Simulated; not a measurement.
**CH₇GeN (SMILES C[NH][GeH3]): density, localisation and related maps**

Input file:

```
crystal:
  periodic: [false, false, false]
  atoms:
    - {symbol: C, position_ang: [-0.100506, -0.103354, 0.470345]}
    - {symbol: Ge, position_ang: [-2.299967, 1.679747, 0.154431]}
    - {symbol: N, position_ang: [-0.683745, 0.925972, -0.367362]}
    - {symbol: H, position_ang: [0.747455, -0.573508, -0.045551]}
    - {symbol: H, position_ang: [-0.840908, -0.894700, 0.646020]}
    - {symbol: H, position_ang: [0.254299, 0.241622, 1.458160]}
    - {symbol: H, position_ang: [0.001355, 1.628823, -0.628569]}
    - {symbol: H, position_ang: [-3.338861, 0.548105, 0.139810]}
    - {symbol: H, position_ang: [-2.262401, 2.295359, 1.574938]}
    - {symbol: H, position_ang: [-2.633728, 2.767831, -0.874734]}
basis:
  gaussian: {orbitals: def2-TZVPD}
hamiltonian: {xc: pbe0}
output: {forces: true, orbitals: {seedname: orbitals}}
```

Run with:

```sh
dft run input.yaml --threads 2 --pin off --max-ram 4350MiB --events-out events.jsonl --progress --plain --runs-dir runs
```

Geometry: PBE0-D3(BJ)/pcseg-1.

Level of theory: isolated molecule in a Gaussian basis; Kohn-Sham density functional theory, functional PBE0.

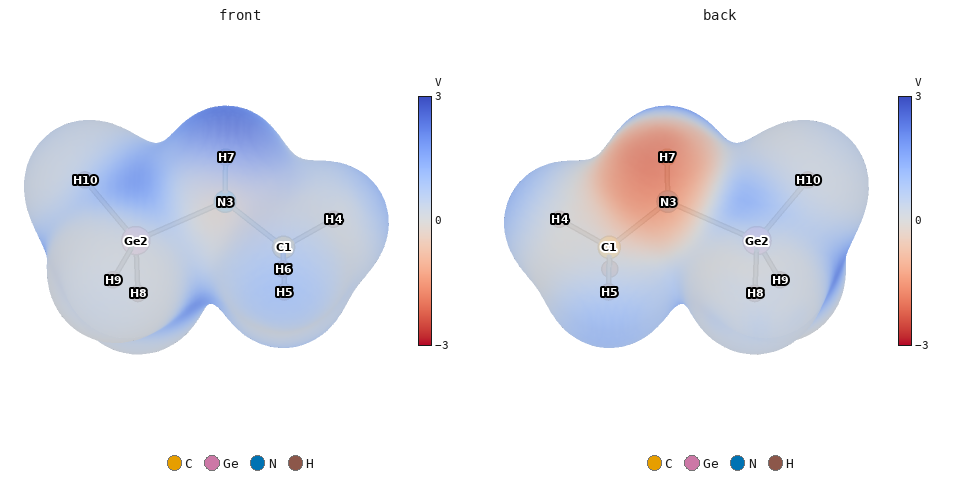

Figure 1. The molecular electrostatic potential painted on the density surface at 0.004 e/bohr³, seen from the front and from behind; red is negative and blue positive.

Question: Where is the surface potential most negative and most positive?

Answer: The most negative region (about −1.8 V) lies over N3, the most positive (about +2.2 V) over H7. N3 is a likely acceptor of a hydrogen bond.

Question: What dipole moment does the calculation give?

Answer: Its dipole moment is 0.82 D.

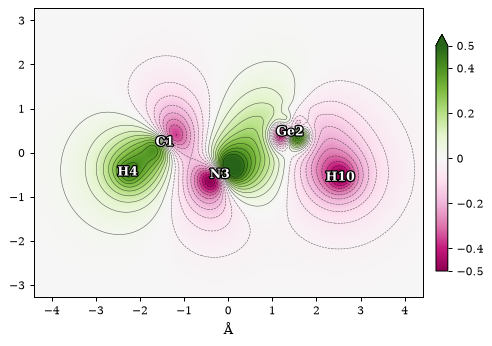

Figure 2. The HOMO−1 on the plane of atoms N3, Ge2 and H10 (values in Å⁻³ᐟ²; the overall sign is arbitrary).

Question: What is the character of this orbital?

Answer: Its weight (Hirshfeld) is mainly on Ge2 (about 30 %), N3 (about 15 %), H10 (about 10 %), C1 (about 10 %), H9 (about 10 %) and H8 (about 10 %). Its energy is −9.32 eV.

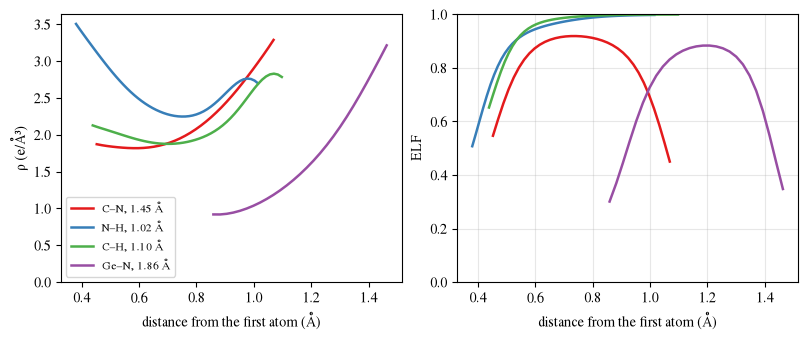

Figure 3. Electron density and ELF along straight lines between neighbouring atoms. The curves leave out the atomic cores.

Question: What can be read from the curves?

Answer: C–N (1.45 Å): ρ at the midpoint is about 1.9 e/Å³; the ELF peaks at about 0.90 between the atoms: a covalent bond.
N–H (1.02 Å): ρ at the midpoint is about 2.8 e/Å³; the ELF climbs to about 1 towards the hydrogen, as it does in any bond to H (an ordinary covalent bond to hydrogen).
C–H (1.10 Å): ρ is about 2 e/Å³ halfway; the ELF climbs to about 1 towards the hydrogen (an ordinary covalent bond to hydrogen).
Ge–N (1.86 Å): ρ is about 0.94 e/Å³ halfway; the ELF peaks at about 0.90 in the valence shell of N, 0.7 Å from its nucleus, and is about 0.55 at the midpoint.

The run behind this (10 atoms in its input) took 6.3 s of wall time on 2 threads of Arm Neoverse V1. The host was shared with other jobs. The program was a development build.
